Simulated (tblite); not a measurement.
## Frequency calculation of PH₃

PH₃ (phosphine (ph3)), SMILES P, computed with GFN2-xTB harmonic vibrations, gas phase (tblite 0.8.0).

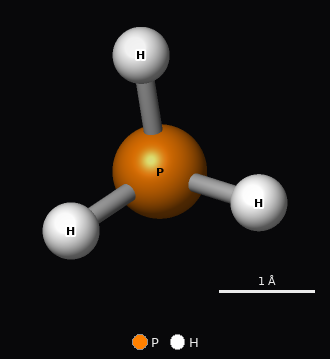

**Figure 1.** The input geometry (ball-and-stick view, seen on its broad side).

Input:
```
{"job": {"kind": "ir", "xc": "GFN2-xTB", "basis": "xTB"}, "charge": 0, "multiplicity": 1}
P     -0.004652     0.004087     0.564556
H     -0.453511     1.059844    -0.213888
H      1.155172    -0.126982    -0.184064
H     -0.676540    -0.927403    -0.212312
```

The first line tells a small driver script what to run in tblite; the rest is the geometry in Å.

Command:
```bash
OMP_NUM_THREADS=1 python <driver script> task.json out
```

Log:
```
mode    cm-1     km/mol
  1    1131.7      6.97
  2    1151.0      3.39
  3    1151.5      3.39
  4    2285.3     74.37
  5    2393.4    127.70
  6    2394.7    127.66
ZPE 62.849  H(298)-E 72.931  G(298)-E 10.494 kJ/mol  S 209.41 J/(mol K)
```

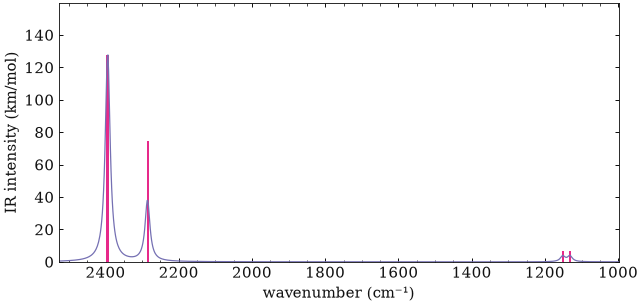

**Figure 2.** Harmonic infrared spectrum, unscaled: sticks (degenerate modes added up, dark ones marked on the axis) with a Lorentzian envelope of 16 cm⁻¹ full width, scaled to the tallest stick. 6 modes from 1132 to 2395 cm⁻¹, none imaginary. The strongest line is at 2393 cm⁻¹ (128 km/mol). All modes, in cm⁻¹ (km/mol): 1132 (7.0), 1151 (3.4), 1152 (3.4), 2285 (74), 2393 (128), 2395 (128).

Results in brief:

```json
{"quantity": "outcome", "value": "converged"}
{"quantity": "total energy", "value": "−109.6312 eV"}
{"quantity": "zero-point energy", "value": "15.0210 kcal/mol"}
{"quantity": "hardware", "value": "1 CPU thread, shared host"}
{"quantity": "peak memory", "value": "0.19 GiB"}
```

Timing: the GFN2-xTB harmonic vibrations run behind this (4 atoms in its input) needed 0.09 s on one thread of Intel Xeon Platinum 8259CL. The machine was shared with other jobs, which can slow a run.
